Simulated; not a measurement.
# Geometry relaxation of AcNi2Si2 (part 1 of 2)

- system: AcNi2Si2 (5 atoms in the cell)
- method: DFT PBE, scalar-relativistic, plane waves, PAW, spin-polarised

The structure was built on a prototype by a generator; it need not be a known phase. It belongs to a series of runs on one base structure; here: volume 18.895 Å³/atom. Figures and captions count atoms from 1; the log counts them from 0 in places.

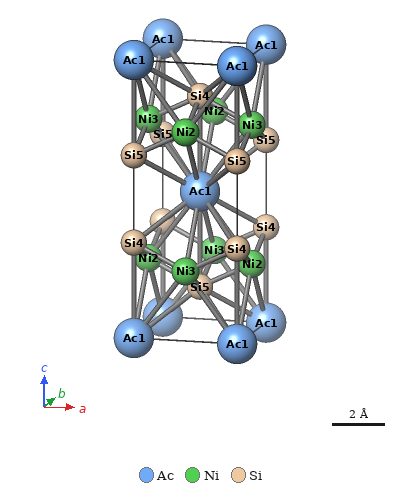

The starting structure (ball-and-stick view of the cell 2 times as large as that of the calculation, set on its symmetry axes, seen slightly off an axis; atoms are numbered from 1 in the order of the input).

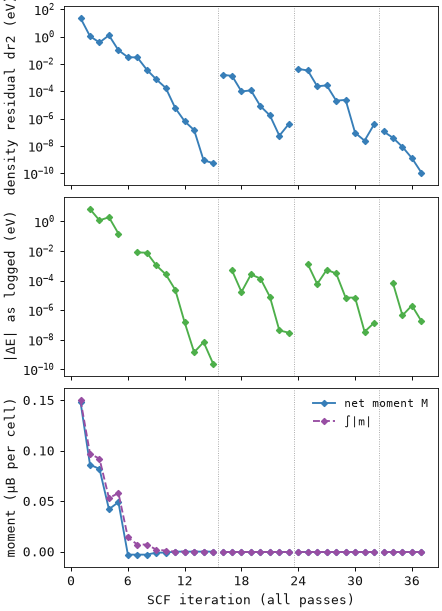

Convergence of the self-consistent field: density residual dr2, size of the energy change and magnetic moment against the SCF iteration. The dotted lines part the SCF passes of the relaxation: geometry steps, rejected trials and re-solves on a re-selected basis. The passes take 15, 8, 9 and 5 iterations. The net moment goes from 0.1 to 0.0 μB per cell, and ∫|m| falls to zero.

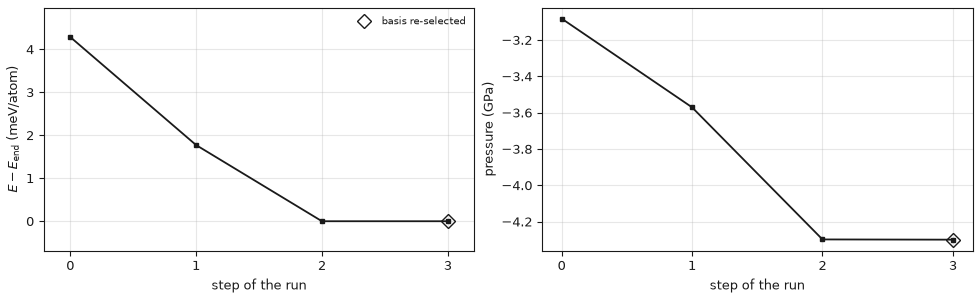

Progress of the relaxation, step by step (the first geometry is step 0 here and step 1 in the log).

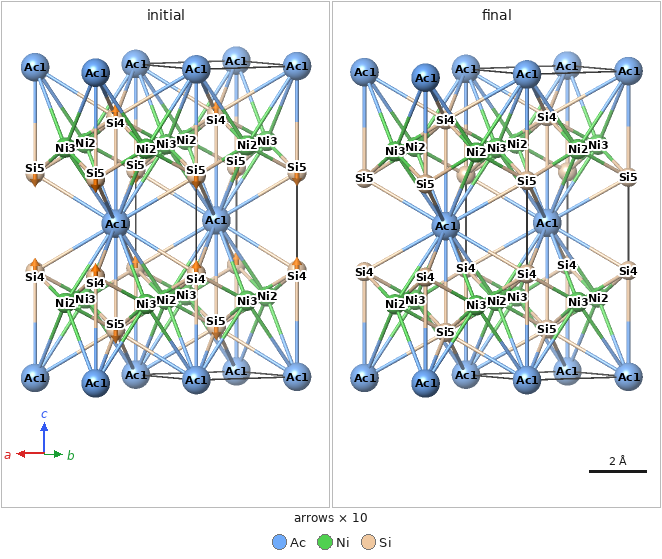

Before (left) and after (right) the relaxation, at one scale (ball-and-stick view of the cell 2 times as large as that of the calculation, set on its symmetry axes, repeated 2 × 1 × 1, seen at an oblique angle). The orange arrows give the displacements (without the part carried along by the change of the cell), magnified 10 times. The largest moves relative to the cell, 0.049 Å, are those of Si4 and Si5. Ni and Ac stay in place. The drawn cell changes at constant volume: a = b 4.148 → 4.181 Å (+0.8 %), c 10.984 → 10.810 Å (−1.6 %). Among the contacts that change: Ni2–Si4 2.311 → 2.341 Å, Ac1–Ni2 3.441 → 3.417 Å, Ac1–Si4 3.403 → 3.385 Å. The space group stays I4/mmm (No. 139). After 2 geometry steps the energy has fallen by 4.3 meV per atom. Largest force component: 0.31 eV/Å at the start, 0.016 eV/Å at the end. The pressure goes from −3.08 to −4.30 GPa. A last SCF at the same geometry on a re-selected plane-wave basis shifts the energy by next to nothing (0.0 meV per atom). (Atoms are counted from 1 in the order of the input.)

The input and output of the run follow.

## The input
```yaml
crystal:
  lattice:
    - [-2.0738036204, 2.0738036204, 5.4918159518]
    - [2.0738036204, -2.0738036204, 5.4918159518]
    - [2.0738036204, 2.0738036204, -5.4918159518]
  atoms:
    - { symbol: Ac, position: [0.0, 0.0, 0.0] }
    - { symbol: Ni, position: [0.75, 0.25, 0.5], spin: 0.05 }
    - { symbol: Ni, position: [0.25, 0.75, 0.5], spin: 0.05 }
    - { symbol: Si, position: [0.3429254251, 0.3429254251, 0.0] }
    - { symbol: Si, position: [0.6570745749, 0.6570745749, 0.0] }
basis:
  ecutwfc: 600
  ecutrho_ratio: 5
kpoints:
  mp_grid: { grid: [6, 6, 6] }
hamiltonian:
  xc: pbe
scf:
  occupations: { method: gaussian, width: 0.05 }
output:
  forces: true
  stress: true
  eigenvalues: true
  populations: true
magnetization:
  spin_polarized: true
relax:
  f_tol: 0.04
  max_steps: 40
  cell: { stress_tol: 0.4, fix: [volume] }
```

Launch command:
```bash
dft run input.yaml --threads 4 --pin off --max-ram 8192MiB --backend cpu --events-out ev --progress --plain --runs-dir out
```

## Log
```
basis.fft_grid_basis auto: the FFT boxes are laid along the combinations [[1, 0, 1], [0, 1, 1], [0, 0, 1]] of the cell's own vectors, 4.148, 4.148 and 6.226 Å long. The dense box has 40×40×60 points. Along the cell's own vectors, as sized, it would have 60×60×60, 2.25 times as many. Of the 16 symmetry operations that the crystal satisfies within crystal.symmetry.tolerance (time reversal apart; of a slab, those that keep its plane) the dense box along the cell's own vectors carries 16, and the one as laid loses 12 of those. basis.fft_grid_basis: typed keeps the cell's own vectors: state it where this run's energies or levels are differenced outside the engine with another run's, or held beside a run that keeps those vectors.
Ac: projections on atomic orbitals take those of the free atom [Xe 4f14] 5d10 5f0 6s2 6p6 6d1 7s2, of charge +0.00 (hamiltonian.pseudopotentials.projection_atoms); the dataset's partial waves leave at most 8.6e-6 of an orbital's norm unspanned inside its sphere
Engine: dft, x86_64-unknown-linux-gnu
Pseudopotentials: kind: paw
Pseudopotential: Ac, paw, valence charge 21, recommended cutoff 590 eV (normal), Ac.paw
Pseudopotential: Ni, paw, valence charge 18, recommended cutoff 420 eV (normal), Ni.paw
Pseudopotential: Si, paw, valence charge 4, recommended cutoff 420 eV (normal), Si.paw
Functional definition: PBE
  parameter kappa = 0.804
  parameter beta = 0.06672455060314922
  exchange = pbe_x(kappa = kappa, mu = beta*pi^2/3)
  correlation = pbe_c(beta = beta)
Crystal: 5 atoms, lattice volume = 94.474 Å³
Basis set: ecut = 600 eV, 3201 PW (Γ), FFT grids on a1+a3, a2+a3, a3, exchange–correlation on 80×80×120 points (8 copies of the dense FFT grid, shifted against one another)
Bands: 40, of which v1, the nominal top of the filled ones, is band 33 counted from 1 (32 counted from 0)
Symmetry: 16 space group operations
Space group: I4/mmm (ITA 139), of the structure as read, at distance tolerance 4.6e-5 Å
Magnetic group: BNS 139.531 (UNI 1191), of the structure as read, at distance tolerance 4.6e-5 Å
k-points: 30 of 216
Non-local potential: Ac, projectors of the file, l = 0: 3, l = 1: 3, l = 2: 3, l = 3: 3
Non-local potential: Ni, projectors of the file, l = 0: 3, l = 1: 2, l = 2: 3, l = 3: 1
Non-local potential: Si, projectors of the file, l = 0: 2, l = 1: 2, l = 2: 2
PAW form: soft (Blöchl's): semilocal exchange-correlation on the pseudo side does not see the compensation charge
PAW one-centre angular grid: Ac, 590 points (default); XC on 64 Gauss nodes
PAW one-centre angular grid: Ni, 590 points (default); XC on 64 Gauss nodes
PAW one-centre angular grid: Si, 110 points (default); XC on 64 Gauss nodes
Initial density: superposition of atomic densities (chi_scale 0.1, normalization cell, long waves kept (reshape's long-wave potential 0.00 eV rms))
Starting moments: Σ|m| = 0.1 μB on 2 of 5 sites
Initial wavefunctions: pseudopotential atomic-orbital guess
Functional: x = pbe(κ = 0.804, μ = 0.2195149727645171), c = pbe(β = 0.06672455060314922)
SCF iter   1: F=—  HF=-28991.973316 eV  |F-HF|=—  |Δ(HF+E_count)|=         —  Δρ=8.71e-2 (↑8.34e-2 ↓8.71e-2)  dr2=2.29e1  dr2_m=5.44e-3  M=0.148 μB ∫|m|=0.150 μB  β_m=0.30  ethr=3.10e-3  ⟨swp⟩=11.6  Hψ=12582  notcnv=0  defer=2
Mixer restart at iter 1: flushing history
preconditioner: auto → Kerker (q_TF=auto, 2.563 Å⁻¹)  [metal: Δε(μ)=0.018 eV  Ē_g=7.527 eV  σ=0.050 eV  W_gap=0.20  n_scr=32 (ndim 8)  ℏωp=23.2 eV  f_vac=0.000  D(μ)=5.28/eV (n_scr^D=44)]
spin=Collinear: Kerker preconditioning applied to the charge; magnetization (m = ρ↑ − ρ↓) channel mixes plain (no charge-response kernel on spin).
SCF iter   2: F=—  HF=-28985.219183 eV  |F-HF|=—  |Δ(HF+E_count)|=    6.75e0  Δρ=2.40e-2 (↑2.28e-2 ↓2.40e-2)  dr2=1.08e0  dr2_m=7.24e-4  M=0.086 μB ∫|m|=0.097 μB  β_m=0.27  ethr=3.10e-3  ⟨swp⟩=4.0  Hψ=6338  notcnv=0  defer=121
SCF iter   3: F=—  HF=-28986.399477 eV  |F-HF|=—  |Δ(HF+E_count)|=    1.18e0  Δρ=1.17e-2 (↑1.08e-2 ↓1.17e-2)  dr2=3.75e-1  dr2_m=6.73e-4  M=0.082 μB ∫|m|=0.092 μB  β_m=0.57  ethr=1.67e-3  ⟨swp⟩=2.5  Hψ=4031  notcnv=0  defer=138
SCF iter   4: F=—  HF=-28988.320222 eV  |F-HF|=—  |Δ(HF+E_count)|=    1.92e0  Δρ=2.11e-2 (↑1.85e-2 ↓2.11e-2)  dr2=1.26e0  dr2_m=1.46e-3  M=0.042 μB ∫|m|=0.053 μB  β_m=0.37  ethr=5.77e-4  ⟨swp⟩=3.4  Hψ=4575  notcnv=0  defer=138  recentre
SCF iter   5: F=—  HF=-28988.169627 eV  |F-HF|=—  |Δ(HF+E_count)|=   1.51e-1  Δρ=6.07e-3 (↑4.89e-3 ↓6.07e-3)  dr2=1.02e-1  dr2_m=1.11e-3  M=0.049 μB ∫|m|=0.058 μB  β_m=0.76  ethr=5.77e-4  ⟨swp⟩=3.0  Hψ=3587  notcnv=0  defer=138
SCF iter   6: F=—  HF=-28988.890346 eV  |F-HF|=—  |Δ(HF+E_count)|=         —  Δρ=3.63e-3 (↑1.96e-3 ↓3.63e-3)  dr2=3.15e-2  dr2_m=8.70e-4  M=-0.003 μB ∫|m|=0.014 μB  β_m=0.76  ethr=1.56e-4  ⟨swp⟩=3.8  Hψ=5303  notcnv=0  defer=132
Mixer restart at iter 6: flushing history
SCF iter   7: F=—  HF=-28988.898365 eV  |F-HF|=—  |Δ(HF+E_count)|=   8.02e-3  Δρ=4.29e-3 (↑4.29e-3 ↓3.64e-3)  dr2=3.02e-2  dr2_m=1.24e-4  M=-0.003 μB ∫|m|=0.007 μB  β_m=0.44  ethr=4.84e-5  ⟨swp⟩=3.1  Hψ=4529  notcnv=0  defer=132
SCF iter   8: F=—  HF=-28988.890675 eV  |F-HF|=—  |Δ(HF+E_count)|=   7.69e-3  Δρ=8.13e-4 (↑5.25e-4 ↓8.13e-4)  dr2=3.81e-3  dr2_m=1.19e-4  M=-0.003 μB ∫|m|=0.007 μB  β_m=0.63  ethr=4.64e-5  ⟨swp⟩=2.2  Hψ=3500  notcnv=0  defer=132
SCF iter   9: F=—  HF=-28988.889616 eV  |F-HF|=—  |Δ(HF+E_count)|=   1.06e-3  Δρ=5.92e-4 (↑5.74e-4 ↓5.92e-4)  dr2=7.49e-4  dr2_m=9.77e-7  M=-0.001 μB ∫|m|=0.002 μB  β_m=0.81  ethr=5.86e-6  ⟨swp⟩=2.2  Hψ=3600  notcnv=0  defer=130
SCF iter  10: F=—  HF=-28988.889882 eV  |F-HF|=—  |Δ(HF+E_count)|=   2.66e-4  Δρ=2.90e-4 (↑2.90e-4 ↓2.62e-4)  dr2=1.77e-4  dr2_m=2.32e-7  M=-0.001 μB ∫|m|=0.001 μB  β_m=0.82  ethr=1.15e-6  ⟨swp⟩=2.0  Hψ=3188  notcnv=0  defer=130
SCF iter  11: F=—  HF=-28988.889858 eV  |F-HF|=—  |Δ(HF+E_count)|=   2.42e-5  Δρ=3.64e-5 (↑3.64e-5 ↓3.56e-5)  dr2=5.98e-6  dr2_m=1.07e-8  M=-0.000 μB ∫|m|=0.000 μB  β_m=0.91  ethr=2.73e-7  ⟨swp⟩=2.0  Hψ=3695  notcnv=0  defer=130
SCF iter  12: F=—  HF=-28988.889858 eV  |F-HF|=—  |Δ(HF+E_count)|=   1.47e-7  Δρ=1.46e-5 (↑1.27e-5 ↓1.46e-5)  dr2=6.35e-7  dr2_m=2.27e-9  M=-0.000 μB ∫|m|=0.000 μB  β_m=0.92  ethr=9.20e-9  ⟨swp⟩=2.0  Hψ=3809  notcnv=0  defer=130
SCF iter  13: F=—  HF=-28988.889858 eV  |F-HF|=—  |Δ(HF+E_count)|=   1.43e-9  Δρ=7.06e-6 (↑6.39e-6 ↓7.06e-6)  dr2=1.43e-7  dr2_m=3.52e-10  M=-0.000 μB ∫|m|=0.000 μB  β_m=0.96  ethr=9.76e-10  ⟨swp⟩=2.3  Hψ=3313  notcnv=0  defer=130
SCF iter  14: F=—  HF=-28988.889858 eV  |F-HF|=—  |Δ(HF+E_count)|=   6.93e-9  Δρ=5.51e-7 (↑5.51e-7 ↓4.22e-7)  dr2=8.70e-10  dr2_m=2.44e-11  M=-0.000 μB ∫|m|=0.000 μB  β_m=0.98  ethr=2.20e-10  ⟨swp⟩=2.0  Hψ=3229  notcnv=0  defer=130
SCF iter  15: F=-28988.889858 eV  HF=-28988.889858 eV  |F-HF|=4.40e-10  |Δ(HF+E_count)|=  2.44e-10  Δρ=4.13e-7 (↑4.13e-7 ↓4.07e-7)  dr2=5.58e-10  dr2_m=3.97e-12  M=-0.000 μB ∫|m|=0.000 μB  ethr=1.34e-12  ⟨swp⟩=11.6  Hψ=10148  notcnv=0
WARN: the starting moments were not kept: the SCF closed with an absolute magnetisation of 1.0e-5 μB, where they sum to 0.1 μB in size (2 sites). That is at most 0.1 of that sum. Measured as dr2_m measures the in/out step, that magnetisation stands 5.5e-12 eV from none, at or under the dr2_threshold of 1.0e-7 eV: it is no larger than a step whose dr2_m would equal this threshold. The system may hold no moment; this SCF shows only that its start led to no more than that. To try another start: raise the starting moments (crystal.atoms[].spin, magnetization.per_species, magnetization.initial_magnetization, or on a non-collinear deck that types none of these the spinor_matrix: blocks that start its atoms; where the total moment is fixed, keep their sum and leave initial_magnetization as it is; typed ones take the place of any that the run laid by itself, positive ones on a crystal's lanthanoids without a Hubbard term where scf.initial_density.shell_occupations: [] is typed) or, if the notice of its spin-set hold's release reads "site moments contracting" or "site moments show no strong build", lengthen the hold (scf.mixing.spin_hold: { on: { confirm: 4 } }). Each may lead to a state that holds a moment. A second SCF, from the converged charge density, with the starting moments and any scf.initial_density.shell_occupations laid on it anew, would have followed, and was not run: the deck does not ask for one (magnetization.retry_lost_moments is false, the default). To let it run, set magnetization.retry_lost_moments: true and run the deck again, where that key's refused combinations let it; where memory then withholds it, that run's warning says so.
SCF 1 converged in 15 iterations: F = -28988.889858 eV  dr2 = 5.58e-10
  greatest PAW one-centre occupation: 1.001 electrons in one spin orbital (limit 2), on the Ni atom at site 2 (counted from 0), in its partial waves of l = 1
relax step   1: F+E_penalty+E_count = -28988.88985796 eV  Δ(F+E_penalty+E_count) = +0.000e0 eV  max|allowed force component| = 3.115e-1 eV/Å  Δτ_max = 0.0000 Å  P = -3.081 GPa  Ω = 94.474 Å³  fix = [volume]  reactions: volume -3.081 GPa  (15 SCF iters, dr2 threshold 1.00e-7 eV, accepted)
Basis set: ecut = 600 eV, 3177 PW (Γ), FFT grids on a1+a3, a2+a3, a3, exchange–correlation on 80×80×120 points (8 copies of the dense FFT grid, shifted against one another)
Initial density: handed on by an earlier stage of this run
Starting moments: Σ|m| = 0.1 μB on 2 of 5 sites; this step starts from the density that it was given
Initial wavefunctions: those handed on with the density
iter 1 solved again at ethr=2.46e-6 eV; its pass at ethr=3.10e-3 eV (dr2=1.60e-3 eV) is discarded
```

The PBE fixed-volume relaxation behind this (5 atoms in its input) took 34 s on 4 threads of Intel Xeon Platinum 8259CL (Skylake/Cascade Lake). The host was shared, and the program was a development build.
